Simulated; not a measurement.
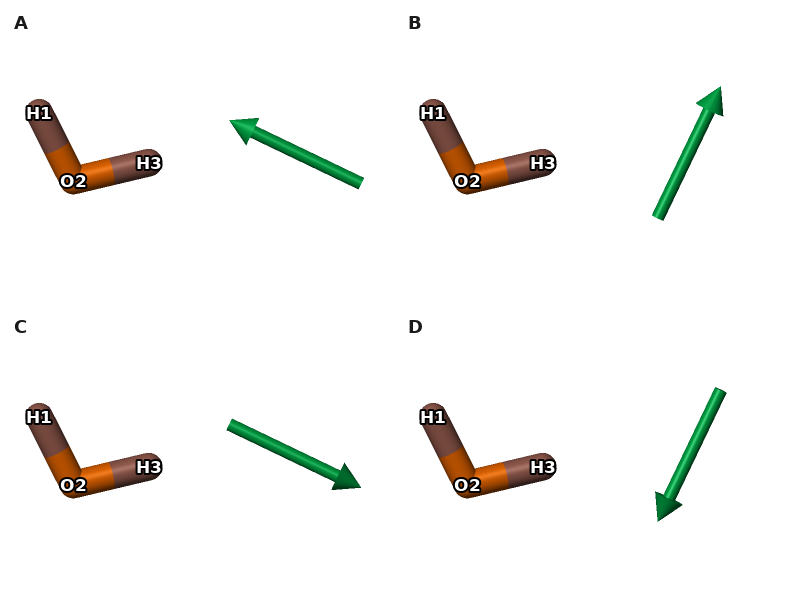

The same molecule four times, each with an arrow. The computed structure is the end point of a PBE0-D4/def2-TZVP optimisation. Method: RKS PBE0-D4/def2-TZVP.

**Which arrow points along the dipole moment, from the negative to the positive end?**

B. The dipole moment is 2.07 D; it points from the side of O2 to the side of H1, H3 (the outermost atoms at the two ends).

Time and hardware: a run of the PBE0-D4/def2-TZVP vibrational analysis behind this (3 atoms in its input) took 0.5 s (wall time) on 8 threads of Arm Neoverse V1. The host was shared with other jobs. The program was a development build.
